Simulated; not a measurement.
# Structure: 1T-MnSTe bilayer

1T-MnSTe bilayer; a = 3.610 Å in the plane. This is the relaxed structure, by PBE+U with D3(BJ) dispersion.

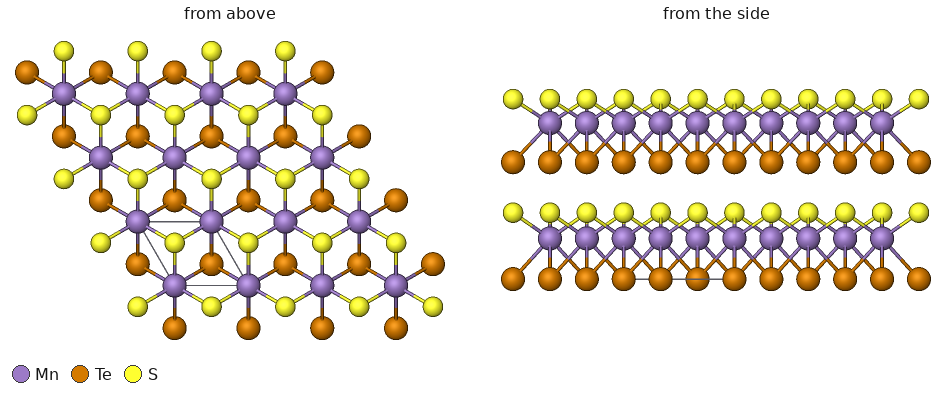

Two layers lie on one another. The gap between them, from the highest nuclei of one to the lowest of the next, measures 2.47 Å, and no bonds cross it. The closest atoms on its two sides are 3.23 Å apart. Around each Mn lie three S and three Te, at the corners of a distorted octahedron, 2.39–2.88 Å away. Seen from above, the upper and lower neighbours of Mn show at different places, turned by about 60°, which tells the octahedron from a prism.

Measured cost: 14 min on 4 threads of Arm Neoverse V1, shared host (cell relaxation, PBE+U-D3(BJ), spin-polarised, MnTeS, 6 atoms, k-mesh 12×12×1, cutoff 420 eV).
